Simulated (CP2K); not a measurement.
# C 1s spectrum of trifluoromethyloxirane

Trifluoromethyloxirane (C₃H₃F₃O) as a free molecule: its C 1s excitations, computed by linear-response time-dependent DFT in CP2K (PBE with 45 % exact exchange, aug-cc-pVDZ basis) at a relaxed geometry; the core level is corrected by the GW2X method. Each line is drawn as a Gaussian of 0.6 eV full width. Dashed lines mark the ionisation thresholds.

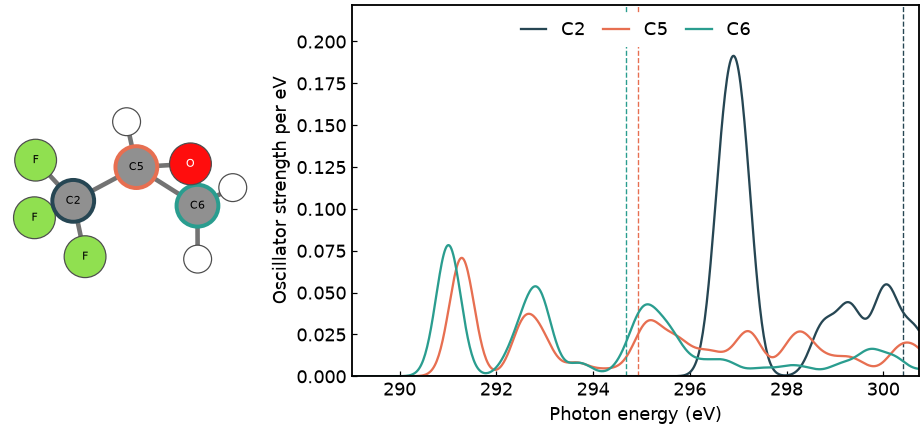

**Which C atom has its first maximum at the lowest photon energy?** C6 (bonded to C, O and two H), at 291.0 eV.

**How far apart are the first maxima of C6 and C2?** 5.9 eV.

The level of C2 is the deepest: its ionisation energy, 300.4 eV, exceeds that of C6 by 5.7 eV. Against measured spectra such C 1s lines come out up to 2.5 eV too high, by how much varies from molecule to molecule. Vibrations aren't included. Past the threshold the finite basis replaces the continuum by separate lines, which shouldn't be read one by one.

Run time: 35 s on 2 threads of Arm Neoverse V1, shared host (CP2K, core-level spectrum, PBEh(45%), all-electron, C3H3F3O, 10 atoms, basis aug-cc-pVDZ).
